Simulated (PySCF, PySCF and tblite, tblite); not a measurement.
**C₅H₁₂: conformers and averaged spectra**

Aim: find the conformers of C₅H₁₂ (`CCC(C)C`), weigh them, and average their properties.

Programs: PySCF 2.14.0 with density-fitted response routines of our own, and tblite 0.8.0. All values are computed, except where a source is named. Atoms count from 0 throughout.

### 1 The molecule as given

17 atoms, charge 0, multiplicity 1; geometry from: MMFF94s geometry.

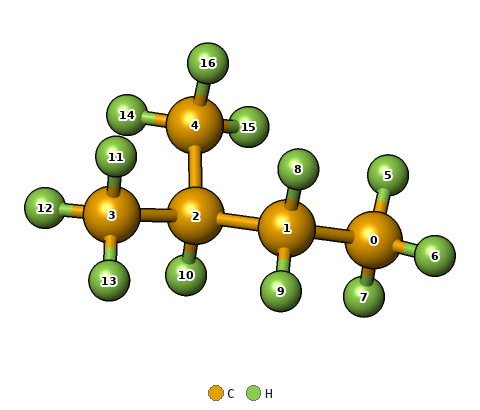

The starting geometry (carbon amber, hydrogen green), atoms numbered.

### 2 GFN2-xTB relaxation, conformer 1

The job: settings as JSON, then the geometry in Å.

```
{"job": {"xc": "GFN2-xTB", "basis": "xTB", "kind": "relax"}, "charge": 0, "multiplicity": 1}
C      2.012400     0.240800    -0.480300
C      0.913000    -0.311300     0.419000
C     -0.477400    -0.286400    -0.195200
C     -1.484000    -0.984700     0.712700
C     -0.967200     1.140500    -0.471300
H      1.870000     1.316300    -0.648900
H      2.988000     0.100200    -0.025200
H      2.010000    -0.257400    -1.445800
H      0.926300     0.235400     1.376300
H      1.173600    -1.355000     0.675400
H     -0.463000    -0.830700    -1.151700
H     -1.561300    -0.491600     1.692700
H     -2.487000    -1.010600     0.282000
H     -1.174400    -2.029700     0.897000
H     -1.993500     1.146300    -0.865200
H     -0.340900     1.634800    -1.215800
H     -0.951900     1.755000     0.434400
```

Launch:

```
> OMP_NUM_THREADS=1 python ens_run.py task.json out
```

One launch serves the whole session.

What it wrote:

```text
step      E/eV     max force
  0    -457.95108    0.804
  1    -457.97557    0.209
  2    -457.97845    0.117
  3    -457.98046    0.091
  4    -457.98191    0.108
  5    -457.98287    0.087
  6    -457.98339    0.081
  7    -457.98379    0.068
  8    -457.98407    0.039
  9    -457.98407    0.039
 10    -457.98418    0.027
 11    -457.98432    0.029
 12    -457.98440    0.034
 13    -457.98454    0.027
 14    -457.98464    0.029
 15    -457.98473    0.029
 16    -457.98480    0.024
 17    -457.98487    0.021
 18    -457.98492    0.013
 19    -457.98494    0.009
 20    -457.98495    0.008
 21    -457.98496    0.007
 22    -457.98497    0.007
 23    -457.98498    0.007
 24    -457.98498    0.007
 25    -457.98499    0.008
 26    -457.98500    0.009
 27    -457.98502    0.010
 28    -457.98503    0.010
 29    -457.98505    0.009
 30    -457.98506    0.009
 31    -457.98508    0.010
 32    -457.98510    0.011
 33    -457.98511    0.012
 34    -457.98512    0.011
 35    -457.98514    0.010
 36    -457.98515    0.011
 37    -457.98517    0.011
 38    -457.98520    0.017
 39    -457.98523    0.017
 40    -457.98525    0.012
 41    -457.98527    0.012
 42    -457.98529    0.013
 43    -457.98531    0.013
 44    -457.98533    0.014
 45    -457.98535    0.010
 46    -457.98536    0.009
 47    -457.98537    0.011
 48    -457.98538    0.009
 49    -457.98539    0.009
 50    -457.98540    0.009
 51    -457.98541    0.007
 52    -457.98542    0.009
 53    -457.98543    0.009
 54    -457.98543    0.009
 55    -457.98544    0.010
 56    -457.98545    0.010
 57    -457.98547    0.012
 58    -457.98549    0.011
 59    -457.98550    0.009
 60    -457.98551    0.007
 61    -457.98552    0.010
 62    -457.98552    0.007
 63    -457.98553    0.005
 64    -457.98553    0.004
```

Hardware: 1 thread of Intel Xeon Platinum 8488C, shared host.

The energy fell by 0.034 eV, and the atoms moved 0.04 Å (root mean square).

GFN2-xTB relaxation, conformer 2:

The job: settings as JSON, then the geometry in Å.

```
{"job": {"xc": "GFN2-xTB", "basis": "xTB", "kind": "relax"}, "charge": 0, "multiplicity": 1}
C      1.826400     0.234900    -0.154400
C      0.818000    -0.686200     0.519500
C     -0.651900    -0.378400     0.273200
C     -1.064500     1.008600     0.792300
C     -1.035100    -0.508800    -1.199400
H      2.835100    -0.069400     0.089300
H      1.717700     0.209100    -1.245800
H      1.702100     1.277500     0.182400
H      1.013200    -0.668000     1.611500
H      1.024900    -1.720200     0.211300
H     -1.248900    -1.123900     0.820900
H     -0.793600     1.104200     1.857300
H     -0.591100     1.811500     0.249400
H     -2.143400     1.139200     0.720000
H     -0.558700     0.273000    -1.816500
H     -2.119700    -0.407600    -1.326800
H     -0.737500    -1.483200    -1.594100
```

What it wrote:

```text
step      E/eV     max force
  0    -457.91946    0.863
  1    -457.94688    0.144
  2    -457.94873    0.105
  3    -457.95056    0.085
  4    -457.95145    0.079
  5    -457.95230    0.056
  6    -457.95270    0.056
  7    -457.95300    0.042
  8    -457.95318    0.036
  9    -457.95318    0.036
 10    -457.95325    0.025
 11    -457.95340    0.024
 12    -457.95349    0.029
 13    -457.95365    0.028
 14    -457.95375    0.029
 15    -457.95387    0.032
 16    -457.95398    0.032
 17    -457.95411    0.031
 18    -457.95420    0.022
 19    -457.95426    0.014
 20    -457.95430    0.014
 21    -457.95432    0.014
 22    -457.95434    0.009
 23    -457.95436    0.012
 24    -457.95438    0.011
 25    -457.95440    0.007
 26    -457.95441    0.008
 27    -457.95442    0.006
 28    -457.95443    0.007
 29    -457.95443    0.005
 30    -457.95444    0.004
```

The energy fell by 0.035 eV, and the atoms moved 0.02 Å (root mean square).

### 3 DFT optimisation, start 1: PBE0-D3(BJ)/def2-SVP

The job: settings as JSON, then the geometry in Å.

```
{"job": {"kind": "geom", "xc": "PBE0", "basis": "def2-SVP", "d3": "d3bj", "grid": 1, "maxiter": 40}, "charge": 0, "multiplicity": 1}
C      2.007827     0.224182    -0.492180
C      0.911549    -0.293914     0.431875
C     -0.485434    -0.272630    -0.198367
C     -1.475935    -1.002178     0.707941
C     -0.970956     1.152334    -0.453214
H      1.878064     1.282237    -0.703833
H      2.983169     0.090334    -0.029203
H      2.000110    -0.319069    -1.434949
H      0.898742     0.300537     1.348560
H      1.149101    -1.323642     0.710738
H     -0.438758    -0.801432    -1.157574
H     -1.548540    -0.498946     1.670082
H     -2.465421    -1.021912     0.256599
H     -1.158589    -2.028271     0.880968
H     -1.982078     1.139676    -0.854610
H     -0.331584     1.663858    -1.167481
H     -0.978264     1.720864     0.474737
```

What it wrote:

```text
step      E/eV     max force
  0     -5371.13868   0.8485
  1     -5371.18658   0.2006
  2     -5371.18785   0.0215
```

Wall time 15 s (1 thread of Intel Xeon Platinum 8488C, shared host); peak memory 0.54 GiB.

The energy fell by 0.049 eV, and the atoms moved 0.03 Å (root mean square).

### 4 DFT optimisation, start 2: PBE0-D3(BJ)/def2-SVP

The job: settings as JSON, then the geometry in Å.

```
{"job": {"kind": "geom", "xc": "PBE0", "basis": "def2-SVP", "d3": "d3bj", "grid": 1, "maxiter": 40}, "charge": 0, "multiplicity": 1}
C      1.806703     0.241896    -0.156900
C      0.818420    -0.693008     0.531487
C     -0.662403    -0.377978     0.274415
C     -1.055074     1.000351     0.801913
C     -1.027025    -0.503888    -1.203228
H      2.824659    -0.059544     0.081253
H      1.689766     0.208488    -1.236741
H      1.672898     1.267230     0.177180
H      0.995324    -0.658662     1.609643
H      1.014703    -1.716422     0.201319
H     -1.242388    -1.126941     0.828183
H     -0.773987     1.106321     1.847481
H     -0.569024     1.786940     0.230441
H     -2.130808     1.140828     0.720321
H     -0.544649     0.274209    -1.789202
H     -2.102533    -0.405490    -1.334071
H     -0.721580    -1.472299    -1.593403
```

What it wrote:

```text
step      E/eV     max force
  0     -5371.11593   0.6960
  1     -5371.16060   0.1289
  2     -5371.16138   0.0181
```

Run time: 17 s. Hardware: 1 thread of Intel Xeon Platinum 8488C, shared host; peak memory 0.52 GiB.

Gain 0.045 eV; displacement 0.03 Å root mean square.

### 5 Shieldings, conformer 1: PBE0/pcSseg-1

The job: settings as JSON, then the geometry in Å.

```
{"job": {"xc": "PBE0", "basis": "pcSseg-1", "kind": "nmr", "pop": true}, "charge": 0, "multiplicity": 1}
C      2.012362     0.235280    -0.486453
C      0.915111    -0.309631     0.414051
C     -0.493849    -0.273047    -0.184421
C     -1.481836    -0.999903     0.720964
C     -0.967575     1.148322    -0.469058
H      1.877687     1.306578    -0.701373
H      3.003536     0.118758    -0.022087
H      2.034700    -0.294866    -1.452423
H      0.907087     0.246260     1.369308
H      1.152729    -1.354421     0.679250
H     -0.456349    -0.816135    -1.148354
H     -1.556756    -0.498743     1.701007
H     -2.491498    -1.020691     0.281626
H     -1.172172    -2.040979     0.903373
H     -1.983202     1.150570    -0.894608
H     -0.311285     1.671445    -1.180660
H     -0.995685     1.743232     0.459948
```

What it wrote:

```text
coarse grid: 12872 points
cycle   1  E = -197.4096275860  dE =  1.459e-01  |g| = 4.121e-01  |ddm| = 3.276e+00
cycle   2  E = -197.3968000796  dE =  1.283e-02  |g| = 4.773e-01  |ddm| = 7.859e-01
cycle   3  E = -197.4575295990  dE = -6.073e-02  |g| = 2.807e-02  |ddm| = 4.296e-01
cycle   4  E = -197.4576440053  dE = -1.144e-04  |g| = 1.698e-02  |ddm| = 3.832e-02
cycle   5  E = -197.4577105868  dE = -6.658e-05  |g| = 2.577e-03  |ddm| = 1.432e-02
cycle   6  E = -197.4577120835  dE = -1.497e-06  |g| = 3.218e-04  |ddm| = 2.332e-03
final grid: 120504 points
cycle   7  E = -197.4894846878  dE = -3.705e-05  |g| = 8.514e-03  |ddm| = 2.787e-02
cycle   8  E = -197.4894770667  dE =  7.621e-06  |g| = 1.012e-02  |ddm| = 1.579e-02
cycle   9  E = -197.4895039241  dE = -2.686e-05  |g| = 4.636e-04  |ddm| = 8.781e-03
cycle  10  E = -197.4895039675  dE = -4.336e-08  |g| = 1.758e-04  |ddm| = 5.437e-04
cycle  11  E = -197.4895039746  dE = -7.120e-09  |g| = 2.741e-05  |ddm| = 1.389e-04
cycle  12  E = -197.4895039748  dE = -1.689e-10  |g| = 4.808e-06  |ddm| = 3.139e-05
converged SCF energy = -197.4895039748

GIAO shielding tensors (ppm)
atom      isotropic    diamagn.    paramagn.     s11        s22        s33       span
  0 C      170.030     246.199     -76.170    157.423    167.738    184.928     27.504
  1 C      150.212     248.054     -97.843    138.002    142.482    170.151     32.149
  2 C      152.378     245.890     -93.512    142.743    153.444    160.947     18.204
  3 C      158.063     246.917     -88.854    138.068    150.241    185.881     47.813
  4 C      163.095     248.115     -85.020    147.365    157.290    184.632     37.267
  5 H       30.155      30.144       0.011     25.342     29.739     35.382     10.040
  6 H       30.167      28.157       2.009     25.570     27.411     37.518     11.948
  7 H       30.584      29.734       0.850     26.499     28.382     36.871     10.372
  8 H       30.524      32.125      -1.601     26.544     30.245     34.784      8.240
  9 H       29.974      31.969      -1.994     24.604     30.164     35.155     10.550
 10 H       30.146      32.763      -2.617     27.031     28.352     35.054      8.023
 11 H       30.574      30.248       0.326     27.446     28.503     35.775      8.329
 12 H       30.198      29.597       0.601     25.924     27.762     36.909     10.984
 13 H       30.234      29.977       0.258     25.981     27.961     36.761     10.780
 14 H       30.343      30.231       0.112     26.193     27.938     36.898     10.705
 15 H       29.899      31.039      -1.140     24.753     29.256     35.687     10.933
 16 H       30.958      30.908       0.050     27.935     28.391     36.548      8.613
```

Wall time 16 s (1 thread of Intel Xeon Platinum 8488C, shared host); peak memory 0.73 GiB.

Key values: HOMO -8.81 eV, LUMO 1.48 eV; dipole 0.08 D.

The fields below are evaluated on a grid from the run's orbitals.

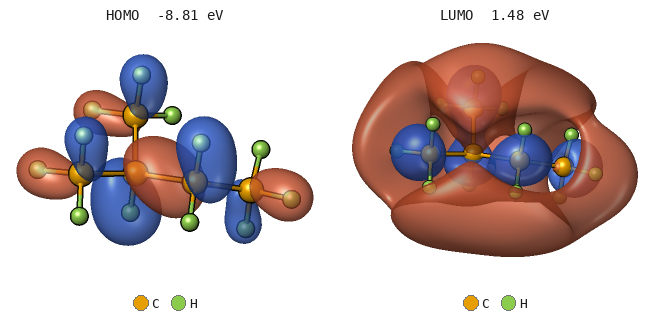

PBE0/pcSseg-1 orbitals near the gap, drawn at the value that encloses 70 % of each; the two colours are the two signs.

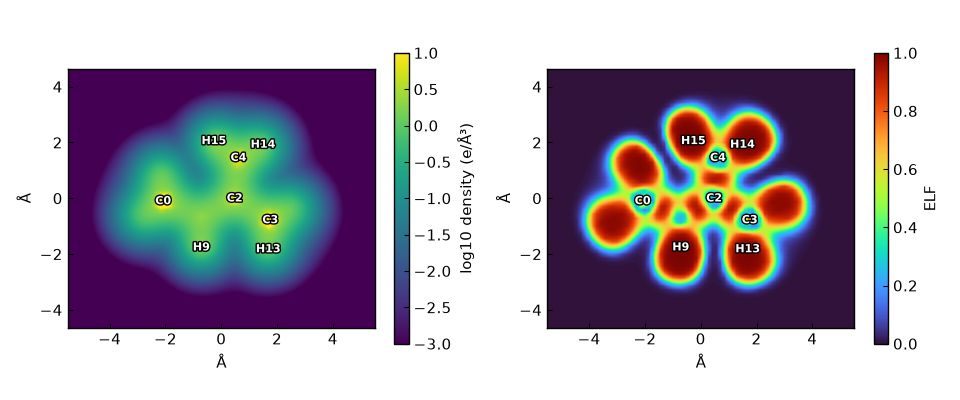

Density (left) and ELF (right) in a plane through or near 8 of the atoms.

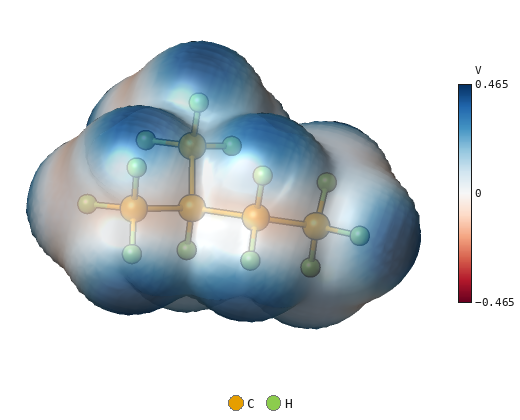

Electrostatic potential on the surface of density 0.002 e/bohr³; red is low, blue high. It runs from -0.09 to 0.46 V.

### 6 Single-point energy, conformer 1: PBE0/def2-TZVP

The job, as its differences from that of step 5:

```diff
@@ -1,2 +1,2 @@
-{"job": {"xc": "PBE0", "basis": "pcSseg-1", "kind": "nmr", "pop": true}, "charge": 0, "multiplicity": 1}
+{"job": {"xc": "PBE0", "basis": "def2-TZVP", "kind": "sp"}, "charge": 0, "multiplicity": 1}
 C      2.012362     0.235280    -0.486453
```

What it wrote:

```text
coarse grid: 12872 points
cycle   1  E = -197.5444305701  dE =  1.336e-01  |g| = 4.362e-01  |ddm| = 2.616e+00
cycle   2  E = -197.5273031164  dE =  1.713e-02  |g| = 5.130e-01  |ddm| = 7.630e-01
cycle   3  E = -197.5965654129  dE = -6.926e-02  |g| = 3.390e-02  |ddm| = 4.439e-01
cycle   4  E = -197.5967228535  dE = -1.574e-04  |g| = 2.254e-02  |ddm| = 4.079e-02
cycle   5  E = -197.5968402810  dE = -1.174e-04  |g| = 2.839e-03  |ddm| = 1.523e-02
cycle   6  E = -197.5968420627  dE = -1.782e-06  |g| = 4.648e-04  |ddm| = 2.522e-03
final grid: 120504 points
cycle   7  E = -197.5845156002  dE = -8.437e-05  |g| = 8.565e-03  |ddm| = 7.267e-02
cycle   8  E = -197.5845085056  dE =  7.095e-06  |g| = 9.935e-03  |ddm| = 1.465e-02
cycle   9  E = -197.5845339152  dE = -2.541e-05  |g| = 6.051e-04  |ddm| = 7.733e-03
cycle  10  E = -197.5845339900  dE = -7.482e-08  |g| = 2.680e-04  |ddm| = 7.275e-04
cycle  11  E = -197.5845340064  dE = -1.634e-08  |g| = 4.509e-05  |ddm| = 1.894e-04
cycle  12  E = -197.5845340068  dE = -4.477e-10  |g| = 7.207e-06  |ddm| = 4.582e-05
converged SCF energy = -197.5845340068
```

Run time: 11 s. Hardware: 1 thread of Intel Xeon Platinum 8488C, shared host; peak memory 0.86 GiB.

Key values: HOMO -8.76 eV, LUMO 1.17 eV; dipole 0.10 D.

### 7 Shieldings, conformer 2: PBE0/pcSseg-1

The job: settings as JSON, then the geometry in Å.

```
{"job": {"xc": "PBE0", "basis": "pcSseg-1", "kind": "nmr", "pop": false}, "charge": 0, "multiplicity": 1}
C      1.823117     0.239004    -0.152488
C      0.820824    -0.685349     0.524510
C     -0.659499    -0.369890     0.268039
C     -1.065198     0.997328     0.809689
C     -1.039207    -0.514219    -1.202530
H      2.855107    -0.060971     0.085541
H      1.723956     0.221703    -1.249005
H      1.704761     1.284048     0.174223
H      0.995696    -0.669909     1.614597
H      1.015336    -1.724453     0.205280
H     -1.234720    -1.128174     0.830107
H     -0.798210     1.105413     1.873010
H     -0.573060     1.814054     0.257070
H     -2.151584     1.153079     0.719230
H     -0.550477     0.252835    -1.823994
H     -2.125196    -0.402831    -1.344520
H     -0.748645    -1.499638    -1.598670
```

What it wrote:

```text
coarse grid: 12872 points
cycle   1  E = -197.4080848211  dE =  1.431e-01  |g| = 4.148e-01  |ddm| = 3.273e+00
cycle   2  E = -197.3930616497  dE =  1.502e-02  |g| = 4.892e-01  |ddm| = 7.900e-01
cycle   3  E = -197.4563564552  dE = -6.329e-02  |g| = 3.085e-02  |ddm| = 4.356e-01
cycle   4  E = -197.4565189806  dE = -1.625e-04  |g| = 1.497e-02  |ddm| = 3.933e-02
cycle   5  E = -197.4565682209  dE = -4.924e-05  |g| = 3.776e-03  |ddm| = 1.329e-02
cycle   6  E = -197.4565715139  dE = -3.293e-06  |g| = 4.266e-04  |ddm| = 3.693e-03
final grid: 120504 points
cycle   7  E = -197.4882358647  dE = -3.757e-05  |g| = 8.517e-03  |ddm| = 2.701e-02
cycle   8  E = -197.4882278325  dE =  8.032e-06  |g| = 1.022e-02  |ddm| = 1.546e-02
cycle   9  E = -197.4882549362  dE = -2.710e-05  |g| = 4.686e-04  |ddm| = 8.609e-03
cycle  10  E = -197.4882549807  dE = -4.443e-08  |g| = 1.665e-04  |ddm| = 5.681e-04
cycle  11  E = -197.4882549868  dE = -6.111e-09  |g| = 4.118e-05  |ddm| = 1.386e-04
cycle  12  E = -197.4882549872  dE = -3.933e-10  |g| = 5.903e-06  |ddm| = 4.732e-05
converged SCF energy = -197.4882549872

GIAO shielding tensors (ppm)
atom      isotropic    diamagn.    paramagn.     s11        s22        s33       span
  0 C      177.195     247.380     -70.185    172.546    174.039    185.001     12.455
  1 C      152.451     246.944     -94.493    140.139    148.251    168.964     28.825
  2 C      155.574     245.152     -89.578    150.623    155.130    160.970     10.347
  3 C      163.221     247.750     -84.529    144.245    158.986    186.432     42.188
  4 C      163.267     247.747     -84.481    144.187    159.049    186.564     42.378
  5 H       30.460      28.465       1.995     25.925     27.570     37.885     11.960
  6 H       30.444      30.445      -0.001     25.409     29.915     36.008     10.599
  7 H       30.435      30.442      -0.007     25.395     29.916     35.995     10.600
  8 H       29.917      31.297      -1.380     25.305     28.661     35.786     10.482
  9 H       29.916      31.294      -1.377     25.305     28.661     35.783     10.478
 10 H       29.639      31.878      -2.239     26.340     26.978     35.599      9.259
 11 H       30.456      30.285       0.171     26.192     27.836     37.340     11.149
 12 H       30.303      30.971      -0.667     26.494     29.622     34.794      8.300
 13 H       30.307      29.829       0.478     26.064     28.050     36.808     10.744
 14 H       30.320      30.979      -0.659     26.522     29.616     34.822      8.299
 15 H       30.315      29.836       0.479     26.075     28.046     36.824     10.749
 16 H       30.471      30.302       0.170     26.199     27.865     37.350     11.151
```

It took 11 s on 1 thread of Intel Xeon Platinum 8488C, shared host; peak memory 0.75 GiB.

In short: HOMO -8.80 eV, LUMO 1.37 eV; dipole 0.09 D.

### 8 Single-point energy, conformer 2: PBE0/def2-TZVP

The job, as its differences from that of step 7:

```diff
@@ -1,2 +1,2 @@
-{"job": {"xc": "PBE0", "basis": "pcSseg-1", "kind": "nmr", "pop": false}, "charge": 0, "multiplicity": 1}
+{"job": {"xc": "PBE0", "basis": "def2-TZVP", "kind": "sp"}, "charge": 0, "multiplicity": 1}
 C      1.823117     0.239004    -0.152488
```

What it wrote:

```text
coarse grid: 12872 points
cycle   1  E = -197.5427462158  dE =  1.307e-01  |g| = 4.392e-01  |ddm| = 2.629e+00
cycle   2  E = -197.5227947960  dE =  1.995e-02  |g| = 5.268e-01  |ddm| = 7.670e-01
cycle   3  E = -197.5952767349  dE = -7.248e-02  |g| = 3.747e-02  |ddm| = 4.478e-01
cycle   4  E = -197.5955153091  dE = -2.386e-04  |g| = 2.030e-02  |ddm| = 4.416e-02
cycle   5  E = -197.5956080157  dE = -9.271e-05  |g| = 4.191e-03  |ddm| = 1.467e-02
cycle   6  E = -197.5956119957  dE = -3.980e-06  |g| = 6.279e-04  |ddm| = 3.419e-03
final grid: 120504 points
cycle   7  E = -197.5830418567  dE = -8.510e-05  |g| = 8.620e-03  |ddm| = 8.283e-02
cycle   8  E = -197.5830342882  dE =  7.569e-06  |g| = 1.012e-02  |ddm| = 1.497e-02
cycle   9  E = -197.5830603369  dE = -2.605e-05  |g| = 6.499e-04  |ddm| = 7.693e-03
cycle  10  E = -197.5830604287  dE = -9.176e-08  |g| = 2.428e-04  |ddm| = 8.654e-04
cycle  11  E = -197.5830604416  dE = -1.291e-08  |g| = 6.385e-05  |ddm| = 1.827e-04
cycle  12  E = -197.5830604425  dE = -9.102e-10  |g| = 1.076e-05  |ddm| = 5.721e-05
converged SCF energy = -197.5830604425
```

Run time: 11 s. Hardware: 1 thread of Intel Xeon Platinum 8488C, shared host; peak memory 0.86 GiB.

Key values: HOMO -8.76 eV, LUMO 1.06 eV; dipole 0.15 D.

[end of part 1 of 4]
